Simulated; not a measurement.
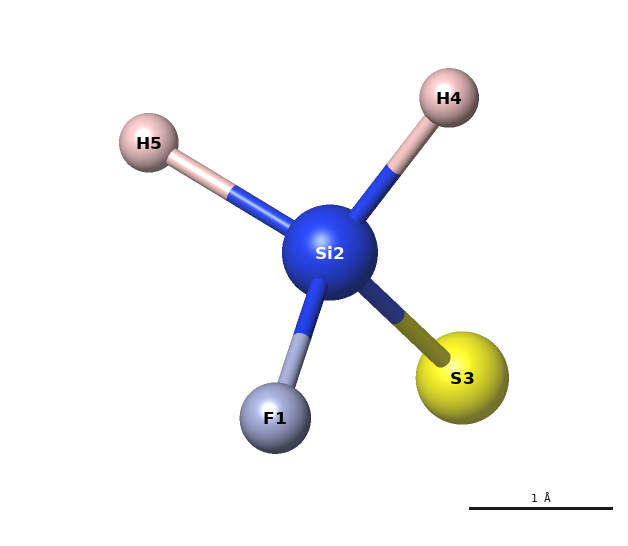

Figure made from data computed with an electronic-structure code.

Orthographic view with a scale bar. Charge 0, doublet. Geometry: atoms displaced at random (about 0.09 Å) from a stationary point of PBE0-D4.

Give an XYZ file in the frame of the picture: x to the right, y up, z towards the viewer, origin at the mean of the atomic positions.

```xyz
5
FH2SSi
F   -0.41  -1.13   1.27
Si  -0.02   0.04   0.10
S    0.91  -0.84  -1.61
H    0.82   1.13   0.65
H   -1.30   0.81  -0.41
```

Run time: the PBE-D4/def2-TZVPP run behind this (5 atoms in its input) took 4.3 s of wall time on 4 threads (processor not recorded). The program was a development build.
